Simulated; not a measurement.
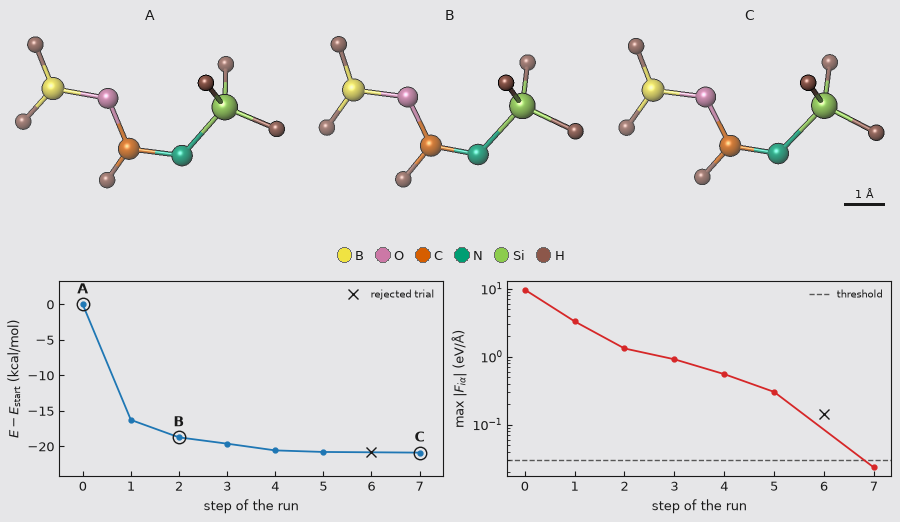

Frames of a relaxation of CH6BNOSi (coarse preliminary run), marked on the history of the run. Style: ball-and-stick. Shown at a tilt.

The start comes from a force field.

These are results of RKS PBE-D4/def2-SVP, not measurements.

Input
```yaml
crystal:
  periodic: [false, false, false]
  atoms:
    - {symbol: B, position_ang: [-2.025700, 0.695300, 1.019700]}
    - {symbol: O, position_ang: [-0.756400, 0.345500, 0.451700]}
    - {symbol: C, position_ang: [-0.667600, -0.593800, -0.583700]}
    - {symbol: N, position_ang: [0.599300, -0.916100, -1.047400]}
    - {symbol: Si, position_ang: [2.078200, -0.241000, -0.478900]}
    - {symbol: H, position_ang: [-3.070700, 0.273200, 0.592000]}
    - {symbol: H, position_ang: [-2.105100, 1.544600, 1.876500]}
    - {symbol: H, position_ang: [-1.480500, -1.049100, -0.989700]}
    - {symbol: H, position_ang: [2.241300, -0.510800, 1.012800]}
    - {symbol: H, position_ang: [3.193300, -0.827600, -1.189300]}
    - {symbol: H, position_ang: [2.059300, 1.223000, -0.643200]}
basis:
  gaussian: {orbitals: def2-SVP}
hamiltonian: {xc: pbe, dispersion: d4}
relax: {f_tol: 0.03, max_steps: 200}
```

Run as
```bash
dft run in.yaml --threads 4 --pin off --events-out ev --progress --plain --max-ram 10444MiB
```

Question: What happens along the run?

Answer: H6 moves most after the best rigid fit: 0.18 Å. Largest moves by element: H 0.18 Å, N 0.11 Å, C 0.09 Å, O 0.07 Å, B 0.06 Å, Si 0.04 Å. Near-neighbour distances that change, for instance: C3–N4 1.387 → 1.257 Å, C3–H8 1.016 → 1.114 Å, B1–O2 1.434 → 1.368 Å, N4–Si5 1.722 → 1.775 Å. Among the angles between lasting bonds that change: O2–C3–H8 123.0° → 112.1°, H6–B1–H7 116.1° → 124.1°, O2–C3–N4 117.4° → 123.7°. After 6 accepted moves (7 points after the start) the energy has fallen by 20.9 kcal/mol. Largest force component: 9.7 eV/Å at the start, 0.023 eV/Å at the end. The line search rejected the trial step at point 6 of the run, counted from 0. Cost: 9 s on 4 threads of Arm Neoverse V2, with other jobs on the host. From step 0 to 2: H6 moves most (0.18 Å), energy −18.7 kcal/mol. From step 2 to 7: H7 moves most (0.09 Å), energy −2.15 kcal/mol.

```
step  E − E(0), kcal/mol  largest force component, eV/Å      note
   0                0.00                         9.7034          
   1              -16.25                         3.3063          
   2              -18.71                         1.3198          
   3              -19.60                         0.9146          
   4              -20.55                         0.5528          
   5              -20.77                         0.3026          
   6              -20.74                         0.1426  rejected
   7              -20.86                         0.0233
```
